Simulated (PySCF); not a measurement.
# C6H7N (SMILES Nc1ccccc1): levels of theory compared

Wanted: a comparison of 3 runs (HF/3-21G, TPSS/pcseg-1, B2PLYP/6-311G**) of C6H7N. 

The results are computed with PySCF 2.14.0.

## 1. Starting point

C6H7N has 14 atoms, charge 0, and is taken as a singlet. SMILES: `Nc1ccccc1`. The coordinates come from a PBE0-D4/def2-TZVP relaxation. This is one conformer, not always the lowest.

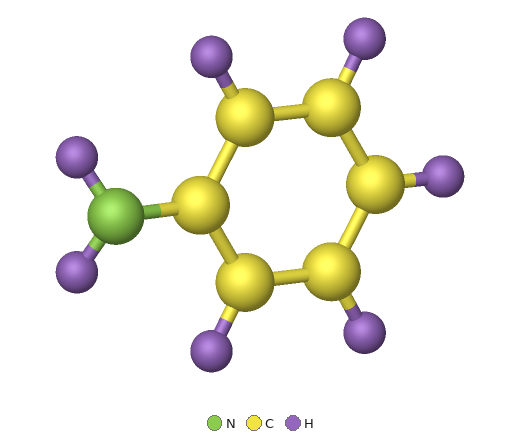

The structure, seen from a chosen angle (nitrogen green, carbon yellow, hydrogen purple).

## 2. Energy and gradient at HF/3-21G (run 1)

job.py reads:

```python
import pyscf.grad
from pyscf import gto

mol = gto.M(
    atom=[
    ('N', (0.437310, -1.381930, 1.794000)),
    ('C', (0.173490, -0.551970, 0.715760)),
    ('C', (0.556800, -0.917420, -0.575920)),
    ('C', (0.341500, -0.061170, -1.641600)),
    ('C', (-0.257250, 1.175610, -1.449820)),
    ('C', (-0.639040, 1.542340, -0.167370)),
    ('C', (-0.428230, 0.693420, 0.905060)),
    ('H', (0.543660, -2.357740, 1.571120)),
    ('H', (-0.142870, -1.235000, 2.603310)),
    ('H', (1.030440, -1.880280, -0.739580)),
    ('H', (0.646280, -0.367520, -2.636210)),
    ('H', (-0.424590, 1.842540, -2.286530)),
    ('H', (-1.109740, 2.504160, 0.003940)),
    ('H', (-0.727770, 0.994960, 1.903850)),
],
    verbose=4,
    charge=0,
    basis='3-21g',
    max_memory=1860,
)

mf = mol.RHF()
mf.conv_tol = 1e-10
mf.kernel()
if not mf.converged:
    mf = mf.newton().run(mf.mo_coeff, mf.mo_occ)

energy = mf.e_tot
print(f'total energy: {energy:.8f} hartree')
grad = mf.Gradients().kernel()
mf.analyze()
```

Launch:

```
$ OMP_NUM_THREADS=1 python job.py
```

Standard output:

```text
PySCF version 2.14.0

[... 88 lines left out ...]
One-electron Energy =                 -923.795635393138809
[... 11 lines left out ...]
MO #7   energy= -11.1608803519454  occ= 2
[... 9 lines left out ...]
MO #17  energy= -0.598466386155986 occ= 2
[... 9 lines left out ...]
MO #27  energy= 0.172493241518174  occ= 0
[... 9 lines left out ...]
MO #37  energy= 0.515523753780297  occ= 0
[... 9 lines left out ...]
MO #47  energy= 1.01800797293782   occ= 0
[... 9 lines left out ...]
MO #57  energy= 1.28875857197896   occ= 0
[... 9 lines left out ...]
MO #67  energy= 1.63731075642085   occ= 0
[... 9 lines left out ...]
MO #77  energy= 3.10295746728191   occ= 0
[... 94 lines left out ...]
Dipole moment(X, Y, Z, Debye): -1.06688, -1.19755,  0.59300
```

Wall time 4.5 s (1 thread of Arm Neoverse V1, shared host); peak memory 0.15 GiB.

## 3. Energy and forces at TPSS/pcseg-1 (run 2)

calc.py reads:

```python
# Nc1ccccc1
import pyscf.grad
from pyscf import gto, dft

mol = gto.M(
    atom=[
    ('N', (0.437310, -1.381930, 1.794000)),
    ('C', (0.173490, -0.551970, 0.715760)),
    ('C', (0.556800, -0.917420, -0.575920)),
    ('C', (0.341500, -0.061170, -1.641600)),
    ('C', (-0.257250, 1.175610, -1.449820)),
    ('C', (-0.639040, 1.542340, -0.167370)),
    ('C', (-0.428230, 0.693420, 0.905060)),
    ('H', (0.543660, -2.357740, 1.571120)),
    ('H', (-0.142870, -1.235000, 2.603310)),
    ('H', (1.030440, -1.880280, -0.739580)),
    ('H', (0.646280, -0.367520, -2.636210)),
    ('H', (-0.424590, 1.842540, -2.286530)),
    ('H', (-1.109740, 2.504160, 0.003940)),
    ('H', (-0.727770, 0.994960, 1.903850)),
],
    max_memory=1860,
    basis='pcseg-1',
    verbose=4,
)

mf = dft.RKS(mol, xc='tpss')
mf.conv_tol = 1e-10
mf.grids.level = 5
mf.kernel()
if not mf.converged:
    mf = mf.newton().run(mf.mo_coeff, mf.mo_occ)

e_final = mf.e_tot
print('E(%s) = %.9f' % ('TPSS', e_final))
grad = mf.Gradients().kernel()
mf.analyze()
```

Launch:

```
$ OMP_NUM_THREADS=1 python calc.py
```

Standard output:

```text
PySCF version 2.14.0

[... 102 lines left out ...]
One-electron Energy =                 -926.971586896631152
[... 18 lines left out ...]
MO #14  energy= -0.482816574413788 occ= 2
[... 16 lines left out ...]
MO #31  energy= 0.092292188525914  occ= 0
[... 16 lines left out ...]
MO #48  energy= 0.484191473785967  occ= 0
[... 16 lines left out ...]
MO #65  energy= 0.813733994547536  occ= 0
[... 16 lines left out ...]
MO #82  energy= 1.46530822285178   occ= 0
[... 16 lines left out ...]
MO #99  energy= 2.15507166966038   occ= 0
[... 16 lines left out ...]
MO #116 energy= 2.59307303250483   occ= 0
[... 16 lines left out ...]
MO #133 energy= 3.84174049063717   occ= 0
[... 150 lines left out ...]
Dipole moment(X, Y, Z, Debye): -0.64579, -1.34121,  1.02930
```

Wall time 3.2 min (1 thread of Arm Neoverse V1, shared host); peak memory 1.5 GiB.

## 4. A single-point energy at B2PLYP/6-311G(d,p) (run 3)

geometry.xyz reads:

```xyz
14

N      0.437310    -1.381930     1.794000
C      0.173490    -0.551970     0.715760
C      0.556800    -0.917420    -0.575920
C      0.341500    -0.061170    -1.641600
C     -0.257250     1.175610    -1.449820
C     -0.639040     1.542340    -0.167370
C     -0.428230     0.693420     0.905060
H      0.543660    -2.357740     1.571120
H     -0.142870    -1.235000     2.603310
H      1.030440    -1.880280    -0.739580
H      0.646280    -0.367520    -2.636210
H     -0.424590     1.842540    -2.286530
H     -1.109740     2.504160     0.003940
H     -0.727770     0.994960     1.903850
```

input.py reads:

```python
from pyscf import gto, dft, mp

system = gto.M(
    atom='geometry.xyz',
    max_memory=1860,
    spin=0,
    basis='6-311g**',
    charge=0,
    verbose=4,
)

ks = dft.RKS(system)
ks.xc = '0.53*HF + 0.47*B88, 0.73*LYP'
ks.conv_tol = 1e-10
ks.grids.level = 5
ks.kernel()
if not ks.converged:
    ks = ks.newton().run(ks.mo_coeff, ks.mo_occ)

pt = mp.MP2(ks, frozen=7).run()
e_final = ks.e_tot + 0.27 * pt.e_corr
print('PT2 part  %.8f' % (0.27 * pt.e_corr))
print('E = %.10f Eh' % e_final)
ks.analyze()
```

Launch:

```
$ OMP_NUM_THREADS=1 python input.py
```

Standard output:

```text
PySCF version 2.14.0

[... 103 lines left out ...]
DFT Exchange-Correlation Energy =      -41.556792645808329
[... 22 lines left out ...]
MO #21  energy= -0.418328053040547 occ= 2
[... 20 lines left out ...]
MO #42  energy= 0.422916604808425  occ= 0
[... 20 lines left out ...]
MO #63  energy= 0.75602390156309   occ= 0
[... 20 lines left out ...]
MO #84  energy= 1.44169461229657   occ= 0
[... 20 lines left out ...]
MO #105 energy= 1.99729292360123   occ= 0
[... 20 lines left out ...]
MO #126 energy= 2.73315882334074   occ= 0
[... 20 lines left out ...]
MO #147 energy= 3.47667761959031   occ= 0
[... 20 lines left out ...]
MO #168 energy= 36.2111912157602   occ= 0
[... 185 lines left out ...]
Dipole moment(X, Y, Z, Debye): -0.71668, -1.20660,  0.83576
```

It took 93 s on 1 thread of Arm Neoverse V1, shared host; peak memory 1.4 GiB.

## 5. All runs side by side

| run | level | integration grid | task | energy (Eh) | dipole moment (D) | HOMO energy (eV) | LUMO energy (eV) | wall time |
| --- | --- | --- | --- | --- | --- | --- | --- | --- |
| 1 | HF/3-21G | – | gradient | -284.140415 | 1.71 | -7.87 | 4.16 | 4.5 s |
| 2 | TPSS/pcseg-1 | 5 | gradient | -287.598333 | 1.81 | -4.90 | -0.73 | 3.2 min |
| 3 | B2PLYP/6-311G** | 5 | energy | -287.374716 | 1.63 | -6.58 | 1.52 | 93 s |

## 6. Outcome

```
                                  quantity          value
                       run 3: total energy  -287.37472 Eh
           run 3: dipole moment (SCF part)         1.63 D
  run 3: HOMO energy (SCF part's orbitals)       -6.58 eV
  run 3: LUMO energy (SCF part's orbitals)        1.52 eV
run 3: HOMO–LUMO gap (SCF part's orbitals)        8.10 eV
```

The dipole moment (its size) runs from 1.63 D (B2PLYP/6-311G**) to 1.81 D (TPSS/pcseg-1). The two ends differ in method and basis. A double hybrid's value is that of its SCF part. The HOMO–LUMO gap runs from 4.17 eV (TPSS/pcseg-1) to 12.03 eV (HF/3-21G). Totals of different functionals can't be ranked against each other. All runs together took 4.8 min, the longest 3.2 min.
